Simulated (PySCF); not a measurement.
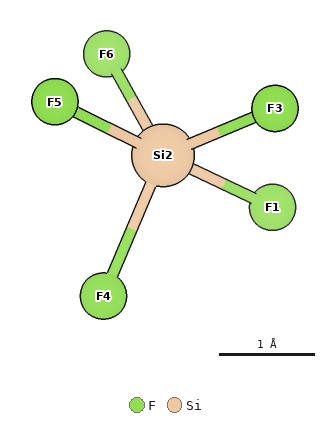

The starting structure (ball-and-stick view, seen at a tilt; atoms are numbered from 1 in the order of the input). Bond lengths as drawn: F–Si 1.60 to 1.68 Å.

Geometry relaxation of SiF5 (part 1 of 2)

System: SiF5, multiplicity 2.
Method: HF/3-21G, UHF (PySCF 2.14.0).

The atoms were displaced at random from an optimised geometry. Figures and captions count atoms from 1; the log counts them from 0 in places.

Input file (run.py)
```python
from pyscf import gto, scf, symm
from pyscf.hessian import thermo
from pyscf.geomopt.geometric_solver import kernel as optimise

system = gto.Mole()
system.atom = '''
F   -0.737872  -1.120362   1.011829
Si  -0.001280  -0.016900  -0.010581
F   -1.445190   0.579332  -0.369452
F    0.651041  -1.207076  -0.883908
F    0.717407   1.103188  -1.029906
F    0.829077   0.651978   1.257823
'''
system.spin = 1
system.verbose = 3
system.max_memory = 1860
system.basis = '3-21g'
system.build()

calc0 = scf.UHF(system)
calc0.conv_tol = 1e-10
calc0 = calc0.newton()
converged, mol_eq = optimise(calc0, maxsteps=80)
print('converged:', converged)
print(mol_eq.tostring())

calc0.reset(mol_eq)
system = mol_eq
calc0.kernel()
etot = calc0.e_tot
print('Final energy', etot)
hess = calc0.Hessian().kernel()
modes = thermo.harmonic_analysis(system, hess)
thermo.dump_normal_mode(system, modes)
symm.geom.TOLERANCE = 1e-3  # for the symmetry number
th = thermo.thermo(calc0, modes['freq_au'], 298.15, 101325)
thermo.dump_thermo(system, th)
```

Machine: 1 thread of Arm Neoverse V2, 24 GiB of memory available, shared host.

Launch command:
```bash
OMP_NUM_THREADS=1 python run.py
```

Log
```
#|     Arguments passed to driver run_optimizer():      |#
customengine              <pyscf.geomopt.geometric_solver.PySCFEngine object>
maxiter                   80
----------------------------------------------------------
Custom engine selected.
Bonds will be generated from interatomic distances less than 1.20 times sum of covalent radii
18 internal coordinates being used (instead of 18 Cartesians)
Internal coordinate system (atoms numbered from 1):
Distance 1-2
Distance 2-3
Distance 2-4
Distance 2-5
Distance 2-6
Angle 3-2-5
Angle 3-2-6
Angle 4-2-5
Angle 4-2-6
Angle 5-2-6
LinearAngleX 1-2-5
LinearAngleY 1-2-5
Out-of-Plane 2-1-3-5
Out-of-Plane 2-1-4-5
Out-of-Plane 2-1-6-5
Out-of-Plane 2-3-4-6
Translation-X 1-6
Translation-Y 1-6
Translation-Z 1-6
Rotation-A 1-6
Rotation-B 1-6
Rotation-C 1-6
<class 'geometric.internal.Distance'> : 5
<class 'geometric.internal.Angle'> : 5
<class 'geometric.internal.LinearAngle'> : 2
<class 'geometric.internal.OutOfPlane'> : 4
<class 'geometric.internal.TranslationX'> : 1
<class 'geometric.internal.TranslationY'> : 1
<class 'geometric.internal.TranslationZ'> : 1
<class 'geometric.internal.RotationA'> : 1
<class 'geometric.internal.RotationB'> : 1
<class 'geometric.internal.RotationC'> : 1
> ===== Optimization Info: ====
> Job type: Energy minimization
> Maximum number of optimization cycles: 80
> Initial / maximum trust radius (Angstrom): 0.100 / 0.300
> Convergence Criteria:
> Will converge when all 5 criteria are reached:
>  |Delta-E| < 1.00e-06
>  RMS-Grad  < 3.00e-04
>  Max-Grad  < 4.50e-04
>  RMS-Disp  < 1.20e-03
>  Max-Disp  < 1.80e-03
> === End Optimization Info ===

Geometry optimization cycle 1
Cartesian coordinates (Angstrom)
 Atom        New coordinates             dX        dY        dZ
   F  -0.737872  -1.120362   1.011829    0.000000  0.000000  0.000000
  Si  -0.001280  -0.016900  -0.010581    0.000000  0.000000  0.000000
   F  -1.445190   0.579332  -0.369452    0.000000  0.000000  0.000000
   F   0.651041  -1.207076  -0.883908    0.000000  0.000000  0.000000
   F   0.717407   1.103188  -1.029906    0.000000  0.000000  0.000000
   F   0.829077   0.651978   1.257823    0.000000  0.000000  0.000000

WARN: Mole.unit (angstrom) is changed to Bohr

WARN: HOMO -0.626243351519915 >= LUMO -0.626243351519915

converged SCF energy = -782.019238938368  <S^2> = 0.75165448  2S+1 = 2.0016538
--------------- SecondOrderUHF_Scanner gradients ---------------
         x                y                z
0 F    -0.0185264591    -0.0167530238     0.0164187390
1 Si     0.0930792710     0.1546489667    -0.1820021317
2 F    -0.0160440062    -0.0214899589     0.0217447072
3 F    -0.0088107881    -0.0362911311     0.0147976053
4 F    -0.0584697314    -0.0767210655     0.0723129080
5 F     0.0087717138    -0.0033937875     0.0567281723
----------------------------------------------
cycle 1: E = -782.019238938  dE = -782.019  norm(grad) = 0.295372
Step    0 : Gradient = 1.206e-01/2.563e-01 (rms/max) Energy = -782.0192389384
Hessian Eigenvalues: 4.99999e-02 5.00000e-02 5.00000e-02 ... 4.16020e-01 4.86173e-01 5.06687e-01

Geometry optimization cycle 2
Cartesian coordinates (Angstrom)
 Atom        New coordinates             dX        dY        dZ
   F  -0.749057  -1.181539   1.094480   -0.011185 -0.061177  0.082651
  Si  -0.046145  -0.085920   0.079062   -0.044865 -0.069020  0.089643
   F  -1.393391   0.599764  -0.450574    0.051799  0.020432 -0.081122
   F   0.629540  -1.122767  -0.939872   -0.021501  0.084309 -0.055964
   F   0.732531   1.090688  -0.999057    0.015124 -0.012500  0.030849
   F   0.839705   0.689934   1.191766    0.010628  0.037956 -0.066057
converged SCF energy = -782.0687421111  <S^2> = 0.75132386  2S+1 = 2.0013234
--------------- SecondOrderUHF_Scanner gradients ---------------
         x                y                z
0 F    -0.0161904137    -0.0208296377     0.0186744730
1 Si     0.0645516810     0.0917644011    -0.0937124041
2 F    -0.0066523924    -0.0040375497     0.0007149398
3 F    -0.0035739254    -0.0119394368     0.0010153579
4 F    -0.0447475083    -0.0562953815     0.0486118032
5 F     0.0066125587     0.0013376046     0.0246958302
----------------------------------------------
cycle 2: E = -782.068742111  dE = -0.0495032  norm(grad) = 0.175561
Step    1 : Displace = 9.412e-02/1.217e-01 (rms/max) Trust = 1.000e-01 (=) Grad = 7.167e-02/1.462e-01 (rms/max) E (change) = -782.0687421111 (-4.950e-02) Quality = 0.966
Hessian Eigenvalues: 4.99999e-02 5.00000e-02 5.00000e-02 ... 4.26953e-01 4.87707e-01 5.07043e-01

Geometry optimization cycle 3
Cartesian coordinates (Angstrom)
 Atom        New coordinates             dX        dY        dZ
   F  -0.769023  -1.190940   1.126171   -0.019966 -0.009400  0.031691
  Si  -0.082563  -0.156210   0.170425   -0.036418 -0.070291  0.091363
   F  -1.389958   0.515568  -0.449400    0.003433 -0.084196  0.001173
   F   0.562438  -1.061270  -0.967783   -0.067103  0.061496 -0.027911
   F   0.869019   1.161671  -0.999431    0.136489  0.070984 -0.000373
   F   0.823270   0.721340   1.095824   -0.016435  0.031407 -0.095943
converged SCF energy = -782.096232575969  <S^2> = 0.75104009  2S+1 = 2.0010398
--------------- SecondOrderUHF_Scanner gradients ---------------
         x                y                z
0 F     0.0035184466     0.0212924649    -0.0249615905
1 Si     0.0439872563     0.0277102881     0.0245094047
2 F    -0.0062252313    -0.0124171342    -0.0010442614
3 F    -0.0094254445     0.0054791891    -0.0038236179
4 F    -0.0160383926    -0.0296552755     0.0267130853
5 F    -0.0158166345    -0.0124095325    -0.0213930202
----------------------------------------------
cycle 3: E = -782.096232576  dE = -0.0274905  norm(grad) = 0.0862083
Step    2 : Displace = 1.052e-01/1.553e-01 (rms/max) Trust = 1.414e-01 (+) Grad = 3.519e-02/5.748e-02 (rms/max) E (change) = -782.0962325760 (-2.749e-02) Quality = 1.014
Hessian Eigenvalues: 4.99998e-02 5.00000e-02 5.00000e-02 ... 4.86158e-01 5.07009e-01 5.88278e-01

Geometry optimization cycle 4
Cartesian coordinates (Angstrom)
 Atom        New coordinates             dX        dY        dZ
   F  -0.677873  -1.243607   1.120413    0.091149 -0.052667 -0.005758
  Si  -0.182657  -0.195847   0.091650   -0.100094 -0.039636 -0.078776
   F  -1.404847   0.722539  -0.345094   -0.014889  0.206971  0.104306
   F   0.702400  -1.163846  -0.797640    0.139962 -0.102576  0.170143
   F   0.869535   1.292644  -1.203955    0.000515  0.130972 -0.204524
   F   0.706626   0.578277   1.110432   -0.116644 -0.143063  0.014608
converged SCF energy = -782.093777780652  <S^2> = 0.75085921  2S+1 = 2.000859
--------------- SecondOrderUHF_Scanner gradients ---------------
         x                y                z
0 F     0.0416401918     0.0406516076    -0.0250249866
1 Si    -0.0050267162     0.0042307590    -0.0152983925
2 F    -0.0072410526     0.0104860115     0.0147739525
3 F     0.0039760945    -0.0134645587     0.0269872990
4 F    -0.0043914488    -0.0058451667     0.0104995171
5 F    -0.0289570688    -0.0360586528    -0.0119373896
----------------------------------------------
cycle 4: E = -782.093777781  dE = 0.0024548  norm(grad) = 0.0896712
Step    3 : Displace = 1.979e-01/2.471e-01 (rms/max) Trust = 2.000e-01 (+) Grad = 3.661e-02/6.335e-02 (rms/max) E (change) = -782.0937777807 (+2.455e-03) Quality = -0.128
Hessian Eigenvalues: 4.99994e-02 5.00000e-02 5.00000e-02 ... 4.87536e-01 5.06975e-01 1.09557e+00

Geometry optimization cycle 5
Cartesian coordinates (Angstrom)
 Atom        New coordinates             dX        dY        dZ
   F  -0.715699  -1.267407   1.184372   -0.037826 -0.023800  0.063959
  Si  -0.168050  -0.205353   0.150714    0.014607 -0.009507  0.059064
   F  -1.374345   0.644813  -0.434855    0.030502 -0.077726 -0.089761
   F   0.622591  -1.111923  -0.886248   -0.079809  0.051924 -0.088608
   F   0.890363   1.288715  -1.151755    0.020828 -0.003929  0.052200
   F   0.758323   0.641315   1.113577    0.051698  0.063038  0.003146
converged SCF energy = -782.112102660598  <S^2> = 0.75080954  2S+1 = 2.0008094
--------------- SecondOrderUHF_Scanner gradients ---------------
         x                y                z
0 F     0.0164829411     0.0099430211    -0.0040764297
1 Si    -0.0007168974     0.0138619682    -0.0154961696
2 F    -0.0021330906     0.0062799823     0.0012303954
3 F     0.0029912463    -0.0063235925     0.0064063800
4 F    -0.0083545276    -0.0112302097     0.0093388211
5 F    -0.0082696719    -0.0125311694     0.0025970027
----------------------------------------------
cycle 5: E = -782.112102661  dE = -0.0183249  norm(grad) = 0.0383502
Step    4 : Displace = 9.274e-02/1.329e-01 (rms/max) Trust = 9.895e-02 (-) Grad = 1.566e-02/2.080e-02 (rms/max) E (change) = -782.1121026606 (-1.832e-02) Quality = 1.059
Hessian Eigenvalues: 4.99994e-02 5.00000e-02 5.00000e-02 ... 5.04193e-01 5.06877e-01 9.27059e-01

Geometry optimization cycle 6
Cartesian coordinates (Angstrom)
 Atom        New coordinates             dX        dY        dZ
   F  -0.791638  -1.313515   1.231176   -0.075938 -0.046108  0.046803
  Si  -0.169446  -0.248224   0.220810   -0.001396 -0.042871  0.070096
   F  -1.348541   0.553263  -0.461551    0.025804 -0.091550 -0.026695
   F   0.551437  -1.057794  -0.935718   -0.071155  0.054128 -0.049470
   F   0.974369   1.343212  -1.124550    0.084006  0.054497  0.027205
   F   0.797001   0.713219   1.045638    0.038678  0.071904 -0.067939
converged SCF energy = -782.117523838888  <S^2> = 0.750718  2S+1 = 2.0007179
--------------- SecondOrderUHF_Scanner gradients ---------------
         x                y                z
0 F    -0.0036196013    -0.0063162006     0.0026375787
1 Si     0.0034133135     0.0082027992    -0.0025992613
2 F     0.0076124884    -0.0042441674    -0.0038769790
3 F    -0.0051333728     0.0057946771    -0.0040428382
4 F    -0.0066832336    -0.0116816199     0.0117385854
5 F     0.0044104058     0.0082445117    -0.0038570857
----------------------------------------------
cycle 6: E = -782.117523839  dE = -0.00542118  norm(grad) = 0.0270949
Step    5 : Displace = 9.914e-02/1.096e-01 (rms/max) Trust = 1.399e-01 (+) Grad = 1.106e-02/1.786e-02 (rms/max) E (change) = -782.1175238389 (-5.421e-03) Quality = 0.796
Hessian Eigenvalues: 4.99981e-02 5.00000e-02 5.00000e-02 ... 5.06681e-01 5.18940e-01 1.85146e+00

Geometry optimization cycle 7
Cartesian coordinates (Angstrom)
 Atom        New coordinates             dX        dY        dZ
   F  -0.844907  -1.312517   1.194852   -0.053270  0.000998 -0.036323
  Si  -0.168832  -0.256636   0.194893    0.000614 -0.008411 -0.025917
   F  -1.396245   0.571010  -0.359409   -0.047704  0.017747  0.102141
   F   0.628861  -1.086775  -0.893635    0.077424 -0.028980  0.042084
   F   1.006350   1.381811  -1.213649    0.031981  0.038599 -0.089099
   F   0.787956   0.693266   1.052752   -0.009045 -0.019953  0.007114
converged SCF energy = -782.119774220188  <S^2> = 0.75070749  2S+1 = 2.0007074
--------------- SecondOrderUHF_Scanner gradients ---------------
         x                y                z
0 F    -0.0098676677    -0.0061183771     0.0065897059
1 Si     0.0061876561     0.0089596655    -0.0272877300
2 F    -0.0003821477    -0.0035385770     0.0091830415
3 F     0.0022052200    -0.0013716047     0.0010031864
4 F    -0.0030915807    -0.0066776062     0.0064652164
5 F     0.0049485201     0.0087464994     0.0040465798
----------------------------------------------
cycle 7: E = -782.11977422  dE = -0.00225038  norm(grad) = 0.036871
Step    6 : Displace = 7.904e-02/1.136e-01 (rms/max) Trust = 1.979e-01 (+) Grad = 1.505e-02/2.938e-02 (rms/max) E (change) = -782.1197742202 (-2.250e-03) Quality = 0.668
Hessian Eigenvalues: 3.76420e-02 5.00000e-02 5.00000e-02 ... 5.06365e-01 5.61033e-01 2.33996e+00

Geometry optimization cycle 8
Cartesian coordinates (Angstrom)
 Atom        New coordinates             dX        dY        dZ
   F  -0.815412  -1.328067   1.238526    0.029495 -0.015551  0.043674
  Si  -0.192126  -0.271483   0.221837   -0.023294 -0.014848  0.026944
   F  -1.369385   0.578520  -0.411506    0.026859  0.007510 -0.052097
   F   0.603378  -1.086153  -0.877895   -0.025483  0.000621  0.015740
   F   1.007745   1.451270  -1.281910    0.001396  0.069460 -0.068261
   F   0.778984   0.646074   1.086753   -0.008972 -0.047192  0.034001
converged SCF energy = -782.122923555042  <S^2> = 0.75066324  2S+1 = 2.0006631
--------------- SecondOrderUHF_Scanner gradients ---------------
         x                y                z
0 F     0.0004238386    -0.0029571286     0.0047138284
1 Si    -0.0007132907     0.0044929371    -0.0153418114
2 F    -0.0005902402     0.0010723547     0.0006462678
3 F     0.0004334736    -0.0001848024     0.0021069395
4 F    -0.0023948877    -0.0039427921     0.0033319397
5 F     0.0028411064     0.0015194312     0.0045428360
----------------------------------------------
cycle 8: E = -782.122923555  dE = -0.00314933  norm(grad) = 0.0188994
Step    7 : Displace = 6.003e-02/9.379e-02 (rms/max) Trust = 1.979e-01 (=) Grad = 7.716e-03/1.600e-02 (rms/max) E (change) = -782.1229235550 (-3.149e-03) Quality = 1.238
Hessian Eigenvalues: 2.23824e-02 5.00000e-02 5.00000e-02 ... 5.20348e-01 5.42912e-01 2.19369e+00

Geometry optimization cycle 9
Cartesian coordinates (Angstrom)
 Atom        New coordinates             dX        dY        dZ
   F  -0.837629  -1.347302   1.259624   -0.022217 -0.019235  0.021098
  Si  -0.202926  -0.296009   0.256183   -0.010800 -0.024526  0.034346
   F  -1.357526   0.556980  -0.412570    0.011860 -0.021540 -0.001064
   F   0.588022  -1.082177  -0.868017   -0.015356  0.003976  0.009878
   F   1.045363   1.524772  -1.342612    0.037618  0.073502 -0.060702
   F   0.777878   0.633895   1.083197   -0.001106 -0.012178 -0.003556
converged SCF energy = -782.124222974519  <S^2> = 0.75062131  2S+1 = 2.0006212
--------------- SecondOrderUHF_Scanner gradients ---------------
         x                y                z
0 F     0.0011480218    -0.0001324740     0.0005955176
1 Si    -0.0011819249     0.0007211593    -0.0001056306
2 F     0.0015229448     0.0000285417    -0.0015407646
3 F    -0.0005363867     0.0018820221    -0.0000041447
4 F    -0.0012030925    -0.0019897066     0.0016251805
5 F     0.0002504375    -0.0005095426    -0.0005701583
----------------------------------------------
cycle 9: E = -782.124222975  dE = -0.00129942  norm(grad) = 0.00456478
Step    8 : Displace = 4.968e-02/1.023e-01 (rms/max) Trust = 2.799e-01 (+) Grad = 1.864e-03/2.837e-03 (rms/max) E (change) = -782.1242229745 (-1.299e-03) Quality = 1.241
Hessian Eigenvalues: 1.47324e-02 5.00000e-02 5.00000e-02 ... 5.20441e-01 5.60146e-01 2.61760e+00

Geometry optimization cycle 10
Cartesian coordinates (Angstrom)
 Atom        New coordinates             dX        dY        dZ
   F  -0.853376  -1.360627   1.257746   -0.015747 -0.013326 -0.001879
  Si  -0.207069  -0.306519   0.266626   -0.004143 -0.010509  0.010443
   F  -1.361457   0.553130  -0.395220   -0.003931 -0.003850  0.017350
   F   0.591255  -1.094250  -0.851799    0.003232 -0.012073  0.016218
   F   1.068206   1.569388  -1.384720    0.022843  0.044616 -0.042108
   F   0.775625   0.629037   1.083173   -0.002254 -0.004858 -0.000025
converged SCF energy = -782.124538949142  <S^2> = 0.75060347  2S+1 = 2.0006034
--------------- SecondOrderUHF_Scanner gradients ---------------
         x                y                z
0 F     0.0006673687     0.0001210206    -0.0009326955
1 Si    -0.0007305275    -0.0001615377     0.0019872093
2 F     0.0005732832     0.0003457296    -0.0006019243
3 F     0.0000289972     0.0008749622     0.0003823080
4 F    -0.0004744675    -0.0008390114     0.0006763253
5 F    -0.0000646541    -0.0003411633    -0.0015112227
----------------------------------------------
cycle 10: E = -782.124538949  dE = -0.000315975  norm(grad) = 0.00336936
Step    9 : Displace = 3.090e-02/6.536e-02 (rms/max) Trust = 3.000e-01 (+) Grad = 1.376e-03/2.123e-03 (rms/max) E (change) = -782.1245389491 (-3.160e-04) Quality = 1.279
Hessian Eigenvalues: 1.04890e-02 5.00000e-02 5.00000e-02 ... 5.21587e-01 5.49682e-01 2.45899e+00

Geometry optimization cycle 11
Cartesian coordinates (Angstrom)
 Atom        New coordinates             dX        dY        dZ
   F  -0.860600  -1.362503   1.263687   -0.007224 -0.001875  0.005942
  Si  -0.208197  -0.313781   0.270077   -0.001128 -0.007262  0.003451
   F  -1.363872   0.548321  -0.386185   -0.002416 -0.004810  0.009035
   F   0.592408  -1.097364  -0.850327    0.001154 -0.003114  0.001472
   F   1.083090   1.592600  -1.412547    0.014884  0.023212 -0.027828
   F   0.770354   0.622887   1.091100   -0.005270 -0.006150  0.007928
converged SCF energy = -782.124610007359  <S^2> = 0.75059332  2S+1 = 2.0005932
--------------- SecondOrderUHF_Scanner gradients ---------------
         x                y                z
0 F    -0.0000272392     0.0005736281    -0.0002161557
1 Si    -0.0002729374    -0.0009592297     0.0008756773
2 F     0.0002888937     0.0002380738     0.0002053610
3 F     0.0004869971     0.0004804132    -0.0002844362
4 F    -0.0001241568    -0.0002539845     0.0001599173
5 F    -0.0003515574    -0.0000789009    -0.0007403637
----------------------------------------------
cycle 11: E = -782.124610007  dE = -7.10582e-05  norm(grad) = 0.00191117
Step   10 : Displace = 1.798e-02/3.898e-02 (rms/max) Trust = 3.000e-01 (=) Grad = 7.802e-04/1.327e-03 (rms/max) E (change) = -782.1246100074 (-7.106e-05) Quality = 1.117
Hessian Eigenvalues: 8.78510e-03 5.00000e-02 5.00000e-02 ... 5.21633e-01 5.36465e-01 2.44782e+00
```

The PySCF run behind this (6 atoms in its input) took 25 s (wall time) on one thread of Arm Neoverse V2. The machine was shared with other jobs.
